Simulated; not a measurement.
# Match the bands to the compounds

GaP and GaAs in single layers of one structure, both from a PBE calculation by the program. They differ in one element alone, P and As, which stand in one column of the periodic table. Each panel has its zero at its own valence-band top.

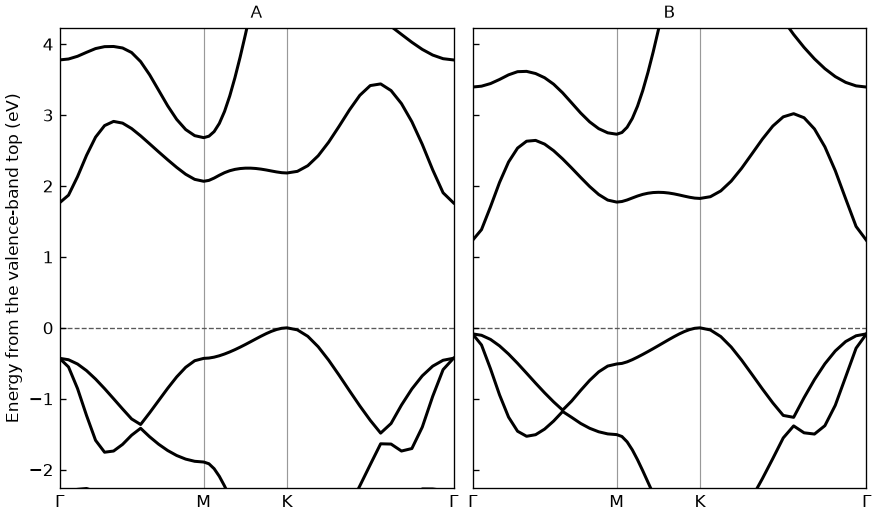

**Which panel shows which compound? The gap falls down the column in these runs.**

A is GaP and B is GaAs.

| compound | a (Å) | gap on the path (eV) | kind | valence top | conduction bottom |
| --- | --- | --- | --- | --- | --- |
| GaP | 3.88 | 1.76 | indirect | K | Γ |
| GaAs | 4.02 | 1.23 | indirect | K | Γ |

Both gaps are indirect on this path. Spin–orbit coupling is left out, which matters most for the heaviest of them.

Measured cost of the runs behind these results (SCF, bands and DOS, PBE-D3(BJ), 2 atoms, k-mesh 12×12×1, cutoff 420 eV), on shared hosts:

| formula | hardware | wall time |
| --- | --- | --- |
| GaP | 2 threads of Arm Neoverse V1 | 7.4 s |
| GaAs | 2 threads of Arm Neoverse V2 | 7.4 s |
